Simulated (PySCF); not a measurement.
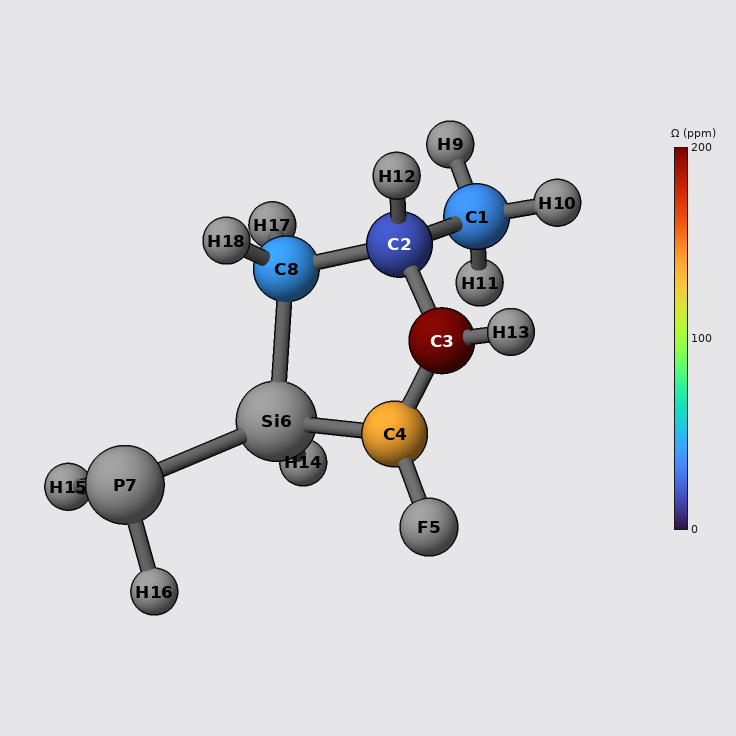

The C atoms are coloured by the span of their shielding tensor. The computed structure is the end point of a GFN2-xTB optimisation. No frequency run is at hand to confirm it as a minimum. Properties computed with GIAO PBE0/pcSseg-1 NMR shielding, non-relativistic, gas phase (PySCF 2.14.0). Principal shieldings σ11 ≤ σ22 ≤ σ33, span Ω = σ33 − σ11, skew κ = 3(σiso − σ22)/Ω.

Question. Which C atom has the most anisotropic shielding?

Answer. C3, with a span of 197 ppm.

Give the shielding tensors of the C atoms.

| atom | σ11 | σ22 | σ33 | σiso | Ω | κ |
| --- | --- | --- | --- | --- | --- | --- |
| C1 | 144.3 | 149.2 | 182.8 | 158.8 | 38.5 | 0.75 |
| C2 | 139.1 | 149.7 | 159.0 | 149.3 | 19.9 | −0.06 |
| C3 | −60.8 | 61.1 | 136.4 | 45.6 | 197.2 | −0.24 |
| C4 | −80.0 | 49.0 | 58.2 | 9.0 | 138.2 | −0.87 |
| C8 | 147.0 | 157.6 | 189.0 | 164.5 | 42.1 | 0.49 |

Shieldings and span in ppm.

The geometry is semi-empirical. Around P, Si such bond lengths and angles can be off by a tenth of an ångström or more and by several degrees, and values that hang on the shape move with them.

Timing: the PBE0/pcSseg-1 NMR shielding run behind this (18 atoms in its input) took 40 s of wall time on one thread of Arm Neoverse V1, with a peak memory of 0.9 GiB. The host was shared with other jobs.
